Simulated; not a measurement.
# Frequency calculation, with input and output: B3H3O3

- system: B3H3O3, SMILES B1OBOBO1
- method: HF/STO-3G, RHF

The geometry was optimised with HF/STO-3G. Figures and captions count atoms from 1; the log counts them from 0 in places.

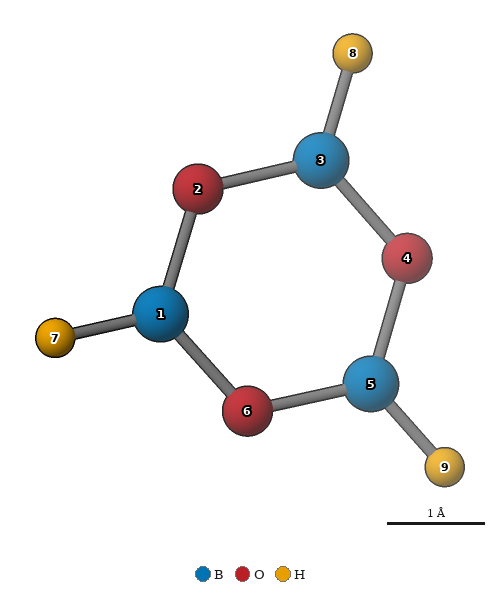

**Figure 1.** The input geometry (ball-and-stick view, seen at a tilt; atoms are numbered from 1 in the order of the input). Bond lengths as drawn: B–H 1.16 Å and B–O 1.36 Å.

The input
```yaml
crystal:
  periodic: [false, false, false]
  atoms:
    - {symbol: B, position_ang: [1.293655, 0.115117, -0.422062]}
    - {symbol: O, position_ang: [0.607302, -1.044076, -0.619316]}
    - {symbol: B, position_ang: [-0.682658, -1.165539, -0.201030]}
    - {symbol: O, position_ang: [-1.285832, -0.114430, 0.419509]}
    - {symbol: B, position_ang: [-0.610988, 1.050416, 0.623075]}
    - {symbol: O, position_ang: [0.678538, 1.158488, 0.199809]}
    - {symbol: H, position_ang: [2.394656, 0.213105, -0.781290]}
    - {symbol: H, position_ang: [-1.263672, -2.157502, -0.372146]}
    - {symbol: H, position_ang: [-1.131001, 1.944421, 1.153350]}
basis:
  gaussian:
    orbitals: STO-3G
hamiltonian:
  xc: hf
phonons:
  temperatures:
    t_min: 298.15
    t_max: 298.15
    t_step: 1
```

Launch command:
```bash
dft run job.yaml --threads 1 --pin off --max-ram 3480MiB --events-out events.jsonl --progress --plain --runs-dir runs
```

The program's output
```
Functional definition: HF
  name "HF"
  exchange = exact_x
  correlation = 0
513 factors; integrals over basis functions are off by at most 1.7e-5 eV
mean field evaluation 1: about -8071.6227 eV, gradient 3.2e1 eV
mean field evaluation 2: about -8071.7416 eV, gradient 3.2e1 eV
mean field evaluation 4: about -8075.1482 eV, gradient 1.7e0 eV
mean field evaluation 8: about -8075.1605 eV, gradient 2.9e-5 eV
mean field -8075.16052908 eV, -296.7566759031 hartree, gradient 2.7e-5 eV, S^2 0.000000; 0 other end points of the search recorded, 0 dependent functions left out
the calculation of the forces begins
reference -8075.16052908 eV, -296.7566759031 hartree; 21, 21 occupied and 12, 12 virtual orbitals, 513 factors
these checks for a lower state are left out or cut short: stability, starts, cluster_reference, orbital_swaps, neighbouring_geometries, increment
513 factors; integrals over basis functions are off by at most 1.7e-5 eV
mean field evaluation 16: about -8075.1603 eV, gradient 1.5e-4 eV
mean field -8075.16028988 eV, -296.7566671128 hartree, gradient 2.4e-6 eV, S^2 0.000000; 0 other end points of the search recorded, 0 dependent functions left out
[... from here on the field's lines of each further geometry are left out, up to the last ...]
the calculation of the forces begins
reference -8075.16047011 eV, -296.7566737364 hartree; 21, 21 occupied and 12, 12 virtual orbitals, 513 factors
these checks for a lower state are left out or cut short: stability, starts, cluster_reference, orbital_swaps, neighbouring_geometries, increment
513 factors; integrals over basis functions are off by at most 1.7e-5 eV
mean field evaluation 224: about -8075.1602 eV, gradient 2.7e-1 eV
mean field -8075.16047019 eV, -296.7566737390 hartree, gradient 2.3e-6 eV, S^2 0.000000; 0 other end points of the search recorded, 0 dependent functions left out
the calculation of the forces begins
reference -8075.16047019 eV, -296.7566737390 hartree; 21, 21 occupied and 12, 12 virtual orbitals, 513 factors
Total energy: -8075.16052908 eV, -296.7566759031 hartree
Atom 0 at     1.293655     0.115117    -0.422062 Å, force    -0.000063    -0.000064    -0.000032 eV/Å
Atom 1 at     0.607302    -1.044076    -0.619316 Å, force     0.000008     0.000096     0.000022 eV/Å
Atom 2 at    -0.682658    -1.165539    -0.201030 Å, force    -0.000034    -0.000012    -0.000052 eV/Å
Atom 3 at    -1.285832    -0.114430     0.419509 Å, force     0.000075     0.000063    -0.000015 eV/Å
Atom 4 at    -0.610988     1.050416     0.623075 Å, force    -0.000045    -0.000073    -0.000043 eV/Å
Atom 5 at     0.678538     1.158488     0.199809 Å, force     0.000026     0.000056    -0.000003 eV/Å
Atom 6 at     2.394656     0.213105    -0.781290 Å, force     0.000041    -0.000010     0.000030 eV/Å
Atom 7 at    -1.263672    -2.157502    -0.372146 Å, force    -0.000010    -0.000066     0.000041 eV/Å
Atom 8 at    -1.131001     1.944421     1.153350 Å, force     0.000003     0.000009     0.000051 eV/Å
Dipole moment:     0.000006     0.000002     0.000009 e Å
Vibrations: 269.04 269.05 481.72 607.45 607.45 904.37 1044.97 1060.46 1060.46 1169.09 1169.09 1195.35 1308.47 1340.98 1426.43 1426.44 1671.75 1671.75 3275.67 3275.69 3284.96 cm⁻¹, zero-point energy 1.768054 eV
```

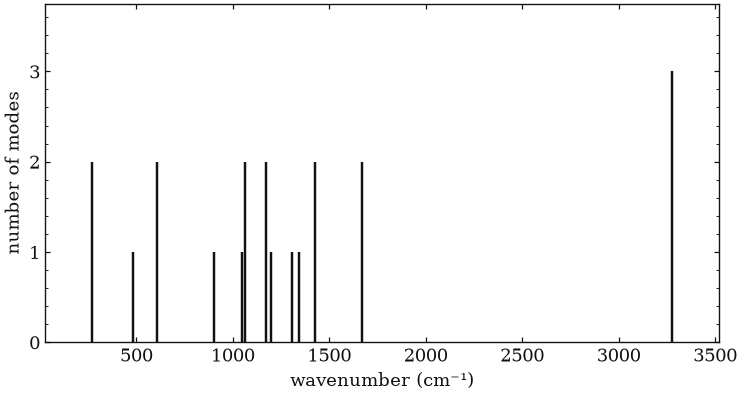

**Figure 2.** Harmonic vibrational wavenumbers from the force constants; neighbouring modes closer than 14 cm⁻¹ are counted in one stick. 21 modes from 269 to 3285 cm⁻¹, none imaginary.

Key numbers

```tsv
quantity	value
outcome	converged
total energy	−296.756676 hartree
basis functions	33
largest force	0.000 eV/Å
zero-point energy	0.064975 hartree
dipole moment	0.00 D
wavenumbers, lowest and highest	269 and 3285 cm⁻¹
hardware	1 thread of Arm Neoverse V2, 24 GiB of memory available, shared host
wall time	15 s
peak memory	0.083 GiB
```
